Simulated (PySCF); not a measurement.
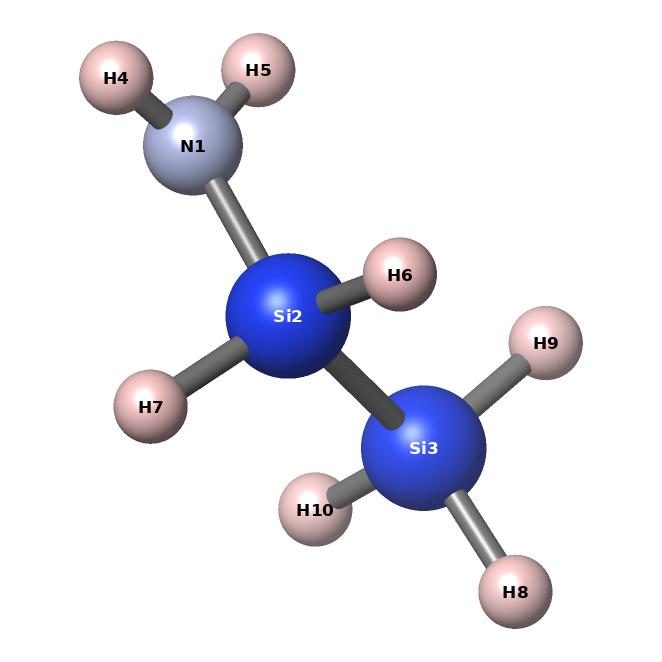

The computed structure is the end point of a GFN2-xTB optimisation. No frequency run is at hand to confirm it as a minimum. Properties computed with B3LYP/pcJ-1 indirect spin-spin coupling, non-relativistic, gas phase (PySCF 2.14.0). Isotopes: 1H, 15N, 29Si.

Give the spin–spin coupling constants of these pairs, with the number of bonds between them: N1/Si2, N1/H4, Si2/H7, N1/H7, N1/Si3, Si2/H8, Si2/H5, Si3/H6, N1/H8, Si3/H4, Si3/H5.

| pair | bonds apart | J (Hz) |
| --- | --- | --- |
| N1, Si2 | 1 | 8.5 |
| N1, H4 | 1 | −77.3 |
| Si2, H7 | 1 | −214.7 |
| N1, H7 | 2 | −6.4 |
| N1, Si3 | 2 | 5.8 |
| Si2, H8 | 2 | −12.4 |
| Si2, H5 | 2 | −2.0 |
| Si3, H6 | 2 | −23.6 |
| N1, H8 | 3 | −6.2 |
| Si3, H4 | 3 | −11.7 |
| Si3, H5 | 3 | −0.7 |

The geometry is semi-empirical. Around Si such bond lengths and angles can be off by a tenth of an ångström or more and by several degrees, and values that hang on the shape move with them.

Cost: the B3LYP/pcJ-1 indirect spin-spin coupling run behind this (10 atoms in its input) took 9.8 s of wall time on one thread (processor not recorded).
